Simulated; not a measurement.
**Ti2H3: a trial structure relaxed**

Aim: relax a trial structure of Ti2H3 and see where it ends.

Method: DFT PBE, scalar-relativistic, plane waves, PAW.

## Step 1: Starting point

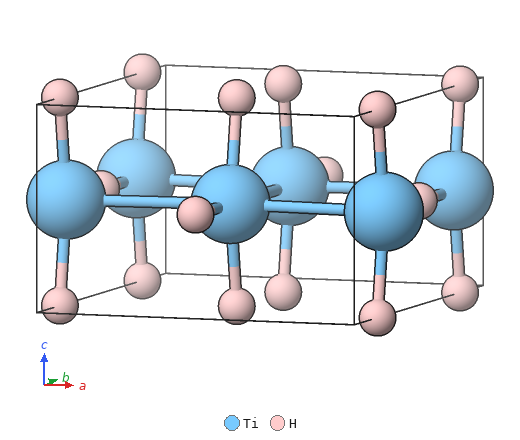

The starting structure, seen slightly off an axis (titanium blue, hydrogen pink). Atoms on the faces are drawn again on the opposite ones. The cell drawn here is the conventional one.

Coordinates:

```cif
data_structure
_symmetry_space_group_name_H-M 'Cmmm'
_symmetry_Int_Tables_number 65
_cell_length_a 5.3234
_cell_length_b 6.1229
_cell_length_c 3.3087
_cell_angle_alpha 90.000
_cell_angle_beta 90.000
_cell_angle_gamma 90.000
_cell_volume 107.84
loop_
_atom_site_label
_atom_site_type_symbol
_atom_site_symmetry_multiplicity
_atom_site_Wyckoff_symbol
_atom_site_fract_x
_atom_site_fract_y
_atom_site_fract_z
_atom_site_occupancy
Ti1 Ti 4 j 0.50000 0.72939 0.50000 1
H1 H 4 i 0.50000 0.68020 0.00000 1
H2 H 2 c 0.50000 0.00000 0.50000 1
```

A structure generator made this guess: random cell by space group and Wyckoff sites (Cmmm, No. 65). Its size is a rough estimate.

## Step 2: The guess as it stands, on a coarse mesh

The input, input.yaml:

```yaml
crystal:
  lattice:
    - [2.66167554, -3.06145574, 0.0]
    - [2.66167554, 3.06145574, 0.0]
    - [0.0, 0.0, 3.30868445]
  atoms:
    - { symbol: Ti, position: [0.77060611, 0.22939389, 0.5] }
    - { symbol: Ti, position: [0.22939389, 0.77060611, 0.5] }
    - { symbol: H, position: [0.81980385, 0.18019615, 0.0] }
    - { symbol: H, position: [0.18019615, 0.81980385, 0.0] }
    - { symbol: H, position: [0.5, 0.5, 0.5] }
basis:
  ecutwfc: 420
kpoints:
  mp_grid: { grid: [4, 4, 6] }
hamiltonian:
  xc: pbe
scf:
  occupations: { method: gaussian, width: 0.1 }
  lower_state_search: "off"
output:
  forces: true
  stress: true
  eigenvalues: true
```

The run is started by

```sh
$ dft run input.yaml --threads 1 --pin off --max-ram 2560MiB --backend cpu --events-out ev --progress --plain --runs-dir out
```

The log of the run (excerpt; [...] marks lines left out):

```text
[...]
SCF converged after 7 iterations
Free energy (F): -5044.331602 eV
[...]
E sigma→0 (E₀):  -5044.324835 eV
Entropy (-TS):   -0.013534 eV (-2.707 meV/atom)
Fermi energy:    8.181274 eV
[...]
--- Forces (eV/Å), atoms counted from 1 ---
  atom   1  Ti     0.00000000     0.80694587     0.00000000
  atom   2  Ti     0.00000000    -0.80694587     0.00000000
  atom   3  H      0.00000000    -0.46044560     0.00000000
  atom   4  H      0.00000000     0.46044560     0.00000000
  atom   5  H      0.00000000     0.00000000     0.00000000
[...]
--- Stress (GPa, compression-positive) ---
       -1.521127       0.000000       0.000000
        0.000000      14.873155       0.000000
        0.000000       0.000000      13.671348
  P = ⅓ Tr σ = 9.0078 GPa (90.078 kbar)
--- Band table (eV; the first three rows and the last of 28) ---
  k-point 0: bands = ["-48.6668", "-48.5265", "-25.1414", "-25.1299", "-24.9052", "-24.8908", "-24.7977", "-24.4439", "0.3588", "3.2703", "3.9328", "6.3544", "6.7492", "9.0948", "9.4381", "10.0474", "10.3474", "10.8989", "11.0870"]
[...]
```

Wall time 0.91 s (1 thread of Intel Xeon 6975P-C (Granite Rapids), shared host); peak memory 0.34 GiB.

From the probe: pressure 9.0 GPa, largest force 0.81 eV/Å, gap on this mesh none (metal). A guess like this is first relaxed loosely on the coarse mesh.

[end of part 1 of 3]
